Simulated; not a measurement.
# Bands of MoSe₂ along high-symmetry lines

Two layers of MoSe₂, a = 3.280 Å in the plane. The plot shows bands taken from a PBE calculation by the program (a plane-wave cutoff of 420 eV and 6 × 6 × 1 k-points). Dots are the computed points. Zero is the top of the valence band.

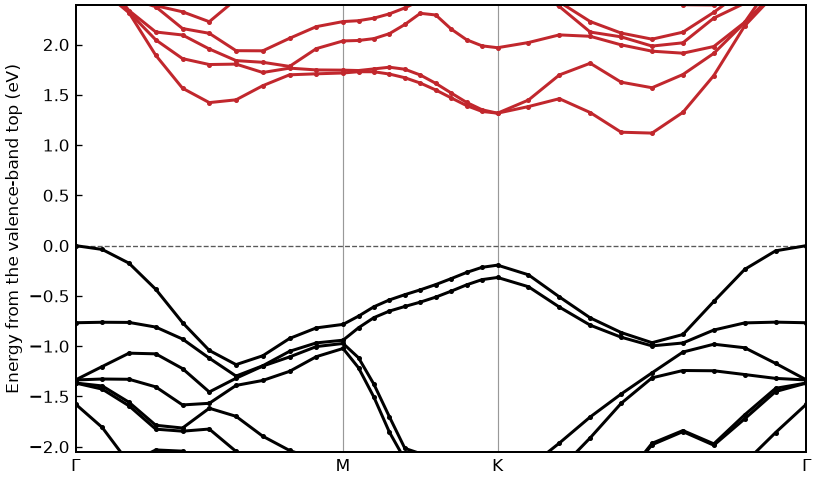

## Questions

1. Where on the path is the highest filled state?
2. Where is the bottom of the conduction band?
3. Is the gap on this path direct, and how large is it?

## Answers

1. At Γ.
2. Between K and Γ (about 50 % of the way from K).
3. Indirect, 1.12 eV; the smallest vertical gap is 1.51 eV.

Gaps from PBE tend to fall short of measured ones, often by a third or more. The run leaves out spin–orbit coupling, which splits some of these bands by up to a few tenths of an eV.

The run (SCF and bands, PBE, MoSe2, 6 atoms, k-mesh 6×6×1, cutoff 420 eV) took 5.7 s on 1 × NVIDIA H100 80GB HBM3 (shared by up to 6 runs) with 3 threads of AMD EPYC 7R13 (Zen 3), shared host.
